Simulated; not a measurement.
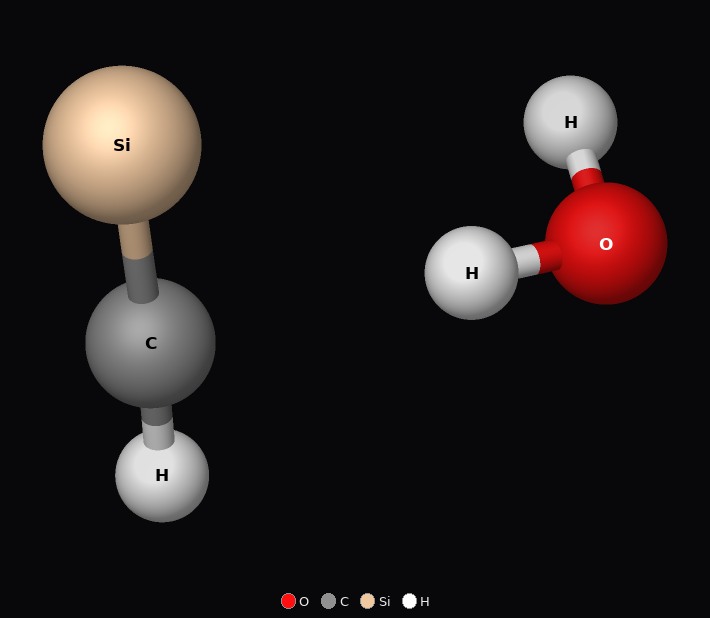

Source: calculation with the program.

A ball-and-stick model of a molecule. Every bond is drawn as one stick, whatever its order.

The species has charge −1 and is a spin singlet.

What does the picture show?

It has 6 atoms: 1 carbon, 3 hydrogen, 1 oxygen and 1 silicon (CH₃OSi⁻). Judged by distances it falls into 2 fragments: H2O, CHSi. This geometry has C1 symmetry. Coordination: 1 O bent; 1 C linear.

Run time: the PBE0-D4/def2-TZVPD run behind this (6 atoms in its input) needed 22 s (wall time) on 2 threads of Arm Neoverse V1. The host was shared with other jobs. The program was a development build.
